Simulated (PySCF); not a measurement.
## C₆H₉FO₃: NMR shielding calculation

- system: C₆H₉FO₃
- method: GIAO PBE0/pcSseg-1 NMR shielding, non-relativistic, gas phase (PySCF 2.14.0)

The geometry comes from this level: GFN2-xTB. Figures and captions count atoms from 1; the log counts them from 0 in places.

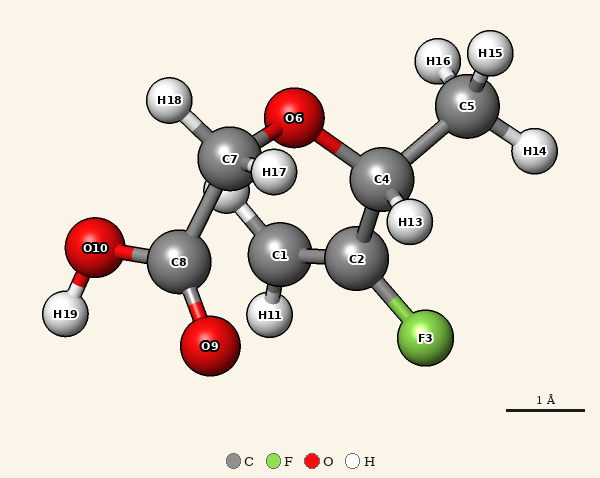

*The input geometry (ball-and-stick view, seen at a tilt; atoms are numbered from 1 in the order of the input).*

Bond lengths as drawn: C–C 1.32 to 1.53 Å, C–F 1.35 Å, C–H 1.07 to 1.10 Å, C–O 1.20 to 1.42 Å and H–O 0.97 Å.

### Input
```
{"job": {"xc": "PBE0", "basis": "pcSseg-1", "kind": "nmr", "pop": false}, "charge": 0, "multiplicity": 1}
C     -0.876483     1.696642    -0.451584
C     -0.490796     1.083529     0.649546
F     -0.183267     1.795251     1.758265
C     -0.380376    -0.404331     0.877614
C     -1.645068    -0.912720     1.573759
O     -0.244792    -1.114391    -0.341257
C      1.074237    -1.268738    -0.803092
C      1.747241     0.062477    -1.135751
O      2.500209     0.646332    -0.406140
O      1.404885     0.507366    -2.342931
H     -0.936396     2.768574    -0.504971
H     -1.133985     1.123131    -1.322000
H      0.493923    -0.585141     1.522588
H     -1.815591    -0.351412     2.488196
H     -1.536573    -1.966988     1.811834
H     -2.494126    -0.787538     0.907651
H      1.694309    -1.781933    -0.053628
H      0.997494    -1.869905    -1.711238
H      1.815352     1.369046    -2.524325
```

The first line tells a small driver script what to run in PySCF; the rest is the geometry in Å.

Machine: 1 CPU thread, shared host.

Command:
```bash
OMP_NUM_THREADS=1 python <driver script> task.json out
```

### Log
```
coarse grid: 16440 points
cycle   1  E = -558.5511134024  dE =  1.618e+00  |g| = 1.123e+00  |ddm| = 3.851e+00
cycle   2  E = -558.1453479302  dE =  4.058e-01  |g| = 1.875e+00  |ddm| = 1.904e+00
cycle   3  E = -558.7653331142  dE = -6.200e-01  |g| = 2.948e-01  |ddm| = 1.312e+00
cycle   4  E = -558.7797492940  dE = -1.442e-02  |g| = 1.080e-01  |ddm| = 2.392e-01
cycle   5  E = -558.7815994278  dE = -1.850e-03  |g| = 3.062e-02  |ddm| = 8.010e-02
cycle   6  E = -558.7817968736  dE = -1.974e-04  |g| = 8.168e-03  |ddm| = 2.872e-02
cycle   7  E = -558.7818082384  dE = -1.136e-05  |g| = 3.152e-03  |ddm| = 7.546e-03
cycle   8  E = -558.7818104015  dE = -2.163e-06  |g| = 4.814e-04  |ddm| = 2.504e-03
final grid: 160824 points
cycle   9  E = -558.8800295098  dE = -4.474e-05  |g| = 1.568e-02  |ddm| = 3.627e-02
cycle  10  E = -558.8799672816  dE =  6.223e-05  |g| = 2.460e-02  |ddm| = 2.409e-02
cycle  11  E = -558.8800736497  dE = -1.064e-04  |g| = 2.900e-03  |ddm| = 1.505e-02
cycle  12  E = -558.8800752086  dE = -1.559e-06  |g| = 6.357e-04  |ddm| = 2.005e-03
cycle  13  E = -558.8800752729  dE = -6.429e-08  |g| = 2.006e-04  |ddm| = 5.561e-04
cycle  14  E = -558.8800752808  dE = -7.841e-09  |g| = 5.205e-05  |ddm| = 1.842e-04
cycle  15  E = -558.8800752813  dE = -4.961e-10  |g| = 1.845e-05  |ddm| = 5.426e-05
```

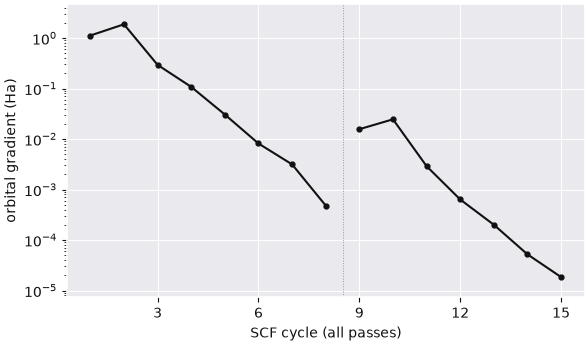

*Convergence of the self-consistent field: orbital gradient against the SCF cycle. The dotted line marks the change from a coarse to the final integration grid.*

The first 8 cycles use a coarse grid, the final grid takes over at cycle 9, and the field converges after 15 cycles in all.

```
converged SCF energy = -558.8800752813

GIAO shielding tensors (ppm)
atom      isotropic    diamagn.    paramagn.     s11        s22        s33       span
  0 C       92.522     260.241    -167.720     -8.832    112.321    174.075    182.907
  1 C        6.327     257.245    -250.919   -107.263     57.248     68.994    176.257
  2 F      274.656     476.488    -201.832    181.658    286.206    356.105    174.447
  3 C      106.864     246.873    -140.009     86.223     90.062    144.308     58.085
  4 C      161.641     246.869     -85.228    148.004    151.733    185.185     37.181
  5 O      275.411     399.160    -123.749    261.340    277.103    287.791     26.451
  6 C      112.395     242.599    -130.204     93.235    106.337    137.612     44.377
  7 C       12.755     252.941    -240.185    -93.139     49.590     81.816    174.955
  8 O     -133.548     403.053    -536.601   -398.983   -258.656    256.995    655.978
  9 O      118.689     392.637    -273.947    -35.459    153.592    237.935    273.394
 10 H       26.916      30.889      -3.973     23.706     26.055     30.985      7.279
 11 H       26.610      34.574      -7.965     23.083     26.570     30.176      7.094
 12 H       27.766      32.785      -5.019     25.392     27.997     29.908      4.516
 13 H       30.284      28.707       1.577     25.825     28.762     36.266     10.442
 14 H       30.184      29.077       1.106     26.172     27.736     36.644     10.472
 15 H       30.411      29.813       0.598     26.863     29.106     35.266      8.403
 16 H       27.841      29.523      -1.683     24.042     27.074     32.405      8.363
 17 H       27.163      28.392      -1.229     23.975     25.791     31.723      7.748
 18 H       25.512      30.929      -5.418     19.463     23.766     33.307     13.844
```

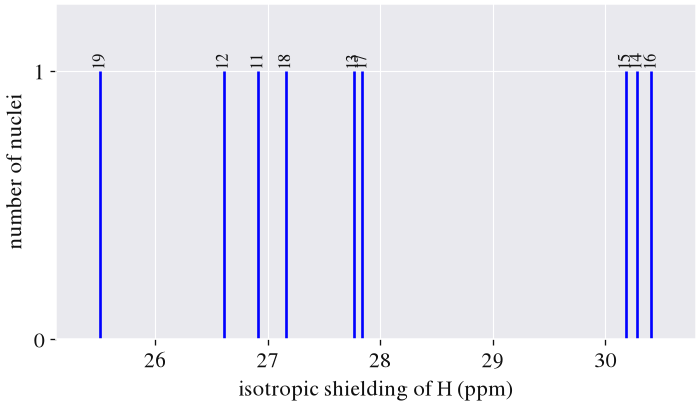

*Isotropic shieldings of the hydrogen nuclei in this fixed geometry, labelled by atom number; shielding grows to the right, so chemical shift grows to the left.*

The least shielded is H19 (25.5 ppm), the most shielded H16 (30.4 ppm).

### Results in brief

- outcome: converged
- total energy: −558.880075 hartree
- HOMO: −7.46 eV
- LUMO: −0.33 eV
- dipole moment: 1.83 D
- isotropic shielding, C: 6.3 to 161.6 ppm
- isotropic shielding, F: 274.7 ppm
- isotropic shielding, O: −133.5 to 275.4 ppm
- isotropic shielding, H: 25.5 to 30.4 ppm
- wall time: 36 s
- peak memory: 1.1 GiB

Hardware used: one thread of Arm Neoverse V1. The machine was shared with other jobs.
